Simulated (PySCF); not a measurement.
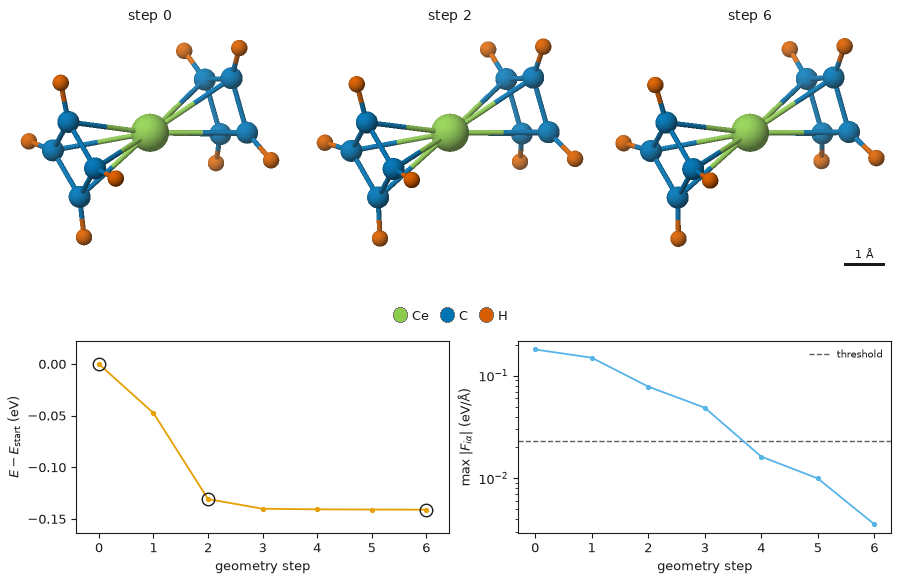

Frames of a relaxation of C8H8Ce, marked on the history of the run. A ball-and-stick model, seen at a tilt.

Theory: RKS r2SCAN, Ce lcecp-2-SVP with ECP46, C def2-SVP, H def2-SVP; non-relativistic Hamiltonian with scalar-relativistic core potentials; density fitting in PySCF. (symmetry kept (D4))

Question: What happens along the run?

Answer: The largest moves after the best rigid fit, 0.17 Å, are those of H atoms. Largest moves by element: H 0.17 Å, C 0.06 Å. Ce stays in place. Among the contacts that change: C–Ce 2.527 → 2.582 Å. Bond angles that change, for instance: Ce–C–H 116.7° → 121.8°. After 6 geometry steps the energy has fallen by 0.141 eV. Largest force component: 0.18 eV/Å at the start, 0.0036 eV/Å at the end. From step 0 to 2: H atoms move most (0.12 Å), energy −0.131 eV. From step 2 to 6: H atoms move most (0.05 Å), energy −0.010 eV.

| step | E − E(0), eV | largest force component, eV/Å |
| --- | --- | --- |
| 0 | 0.0000 | 0.1799 |
| 1 | -0.0475 | 0.1497 |
| 2 | -0.1307 | 0.0783 |
| 3 | -0.1400 | 0.0488 |
| 4 | -0.1407 | 0.0163 |
| 5 | -0.1408 | 0.0100 |
| 6 | -0.1410 | 0.0036 |

Time and hardware: the PySCF run behind this (17 atoms in its input) took 92 s (wall time) on 4 threads of Arm Neoverse V1. The host was shared, so the time is rough.
